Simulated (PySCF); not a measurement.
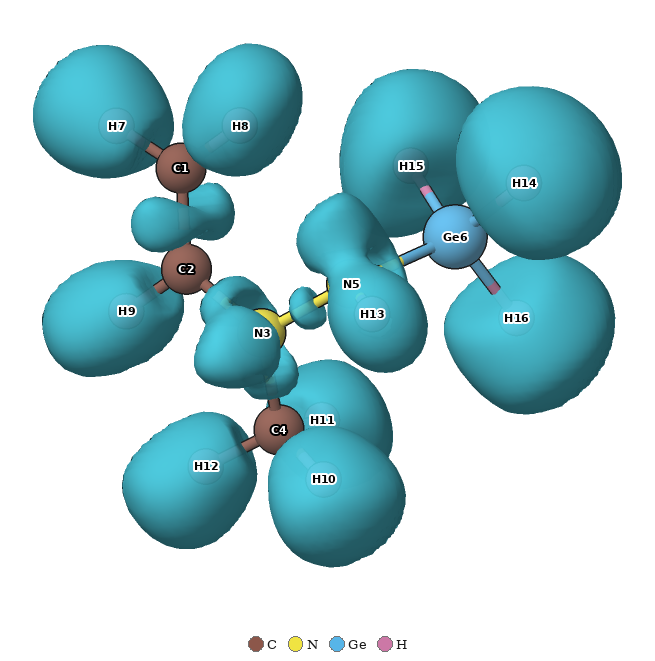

The picture shows: C3H10GeN2 (SMILES C=CN(C)[NH][GeH3]). Isosurface of the ELF at 0.8 (cyan), seen at a tilt. Only the valence region is drawn (cores and ρ < 0.01 e/Å³ removed).

Geometry: GFN2-xTB.

Level of theory: CAM-B3LYP/def2-SVPD, SCF density, gas phase (PySCF).

```yaml
atoms:
  - { symbol: C, position_ang: [1.2892, 1.7226, 0.6729] }
  - { symbol: C, position_ang: [1.2560, 0.4052, 0.8324] }
  - { symbol: N, position_ang: [0.7455, -0.5136, -0.0679] }
  - { symbol: C, position_ang: [0.3084, -1.7884, 0.4582] }
  - { symbol: N, position_ang: [-0.0677, 0.0112, -1.0818] }
  - { symbol: Ge, position_ang: [-1.8153, 0.4995, -0.8978] }
  - { symbol: H, position_ang: [1.7759, 2.3511, 1.3950] }
  - { symbol: H, position_ang: [0.8525, 2.2007, -0.1862] }
  - { symbol: H, position_ang: [1.7116, -0.0635, 1.6942] }
  - { symbol: H, position_ang: [0.1992, -2.4893, -0.3716] }
  - { symbol: H, position_ang: [-0.6577, -1.7102, 0.9787] }
  - { symbol: H, position_ang: [1.0566, -2.1742, 1.1476] }
  - { symbol: H, position_ang: [0.1806, -0.4110, -1.9696] }
  - { symbol: H, position_ang: [-2.1444, 1.1093, -2.2181] }
  - { symbol: H, position_ang: [-1.9076, 1.4816, 0.2205] }
  - { symbol: H, position_ang: [-2.7905, -0.6219, -0.6179] }
```

**Identify the bonds, lone pairs and shells in this picture.**

The surface consists of one region between bonded C–C atoms (shared pairs), one region between bonded N–N atoms (shared pairs), ten regions around hydrogen nuclei and one region on N in which the atom's valence shell and bonds are merged.

Values along some short contacts:
C–C (1.33 Å): the ELF peaks at about 0.95 between the atoms (a multiple bond). C–N (1.38 Å): the ELF peaks at about 0.95 between the atoms (a covalent bond).

Run time: the TDDFT CAM-B3LYP/def2-SVPD run behind this (16 atoms in its input) needed 57 s of wall time on one thread of Arm Neoverse V2, with a peak memory of 0.97 GiB. The host was shared with other jobs, which can slow a run.
